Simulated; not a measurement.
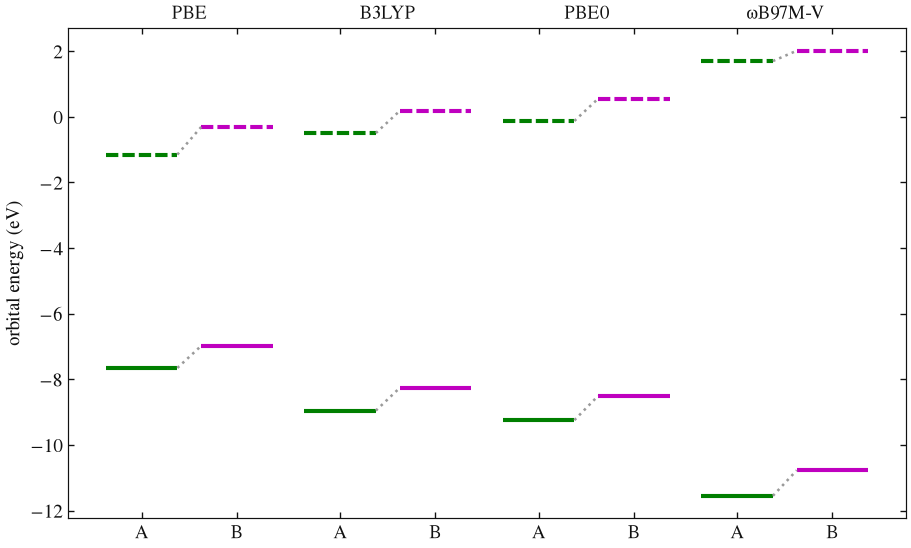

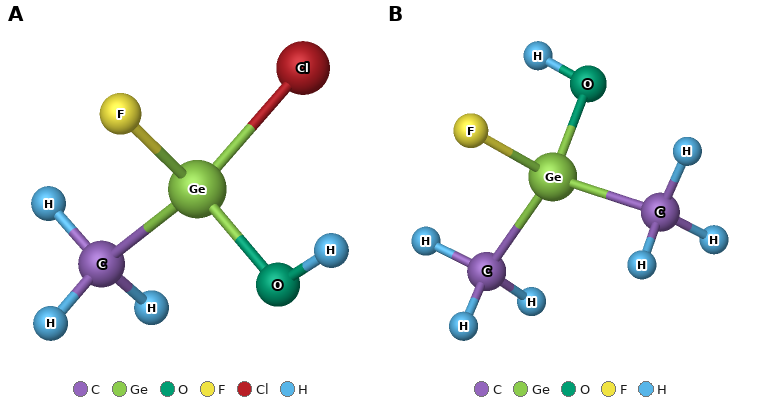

One change: A, CH₄ClFGeO (SMILES [CH3][Ge@]([OH])([F])[Cl]), becomes B, C₂H₇FGeO (SMILES [CH3][Ge]([CH3])([OH])[F]). Cl on Ge is replaced by CH₃. HOMO (solid) and LUMO (dashed) computed in def2-TZVPP at PBE0-D4/def2-TZVP geometries, both minima by their frequencies, gas phase. Empty levels above zero depend strongly on the basis.

Question: What does the change do to HOMO and LUMO?

Answer: PBE: the HOMO rises by 0.67 eV, the LUMO rises by 0.84 eV, and the separation goes from 6.50 to 6.67 eV. B3LYP: the HOMO rises by 0.69 eV, the LUMO rises by 0.67 eV, and the separation goes from 8.46 to 8.44 eV. PBE0: the HOMO rises by 0.74 eV, the LUMO rises by 0.68 eV, and the separation goes from 9.12 to 9.06 eV. ωB97M-V: the HOMO rises by 0.78 eV, the LUMO rises by 0.31 eV, and the separation goes from 13.25 to 12.79 eV.

Question: Do the functionals agree on the effect?

Answer: They agree on the direction for both levels; the HOMO shift lies between 0.67 and 0.78 eV and the LUMO shift between 0.31 and 0.84 eV, while the separations themselves differ by up to 6.7 eV between functionals.
